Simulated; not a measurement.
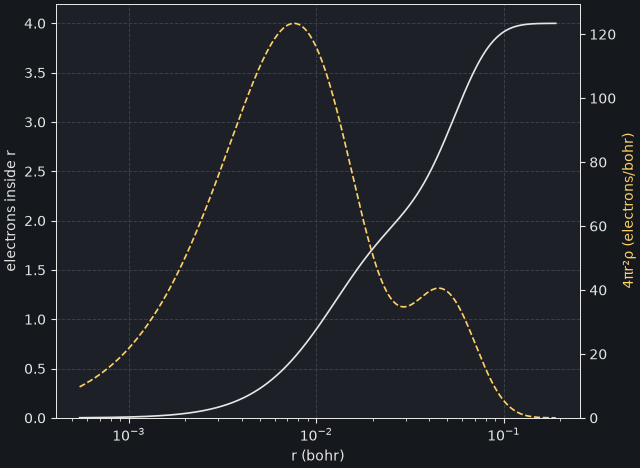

The uranium ion U⁸⁸⁺ in the configuration [He] 2s2. Level of theory: scalar-relativistic Kohn-Sham, PBE, spin-polarised, spherical densities, point nucleus. Computed with the in-house radial solver.

```
Z 92
configuration [He] 2s2
relativity scalar-relativistic
functional pbe,pbe
spin polarised
nucleus point
c 137.035999084
```

The plot shows the number of electrons inside radius r (solid) and the radial density 4πr²ρ (dashed).

### Read the plot.

The count levels off at 4 electrons. Half of them lie within 0.0270 bohr, 90 % within 0.0734 bohr and 99 % within 0.112 bohr. The radial density has a minimum at 0.0294 bohr, where the count stands at 2.1; this parts the shells that the density resolves.

Run time: the run behind this took 0.05 s of wall time on one thread (processor not recorded).
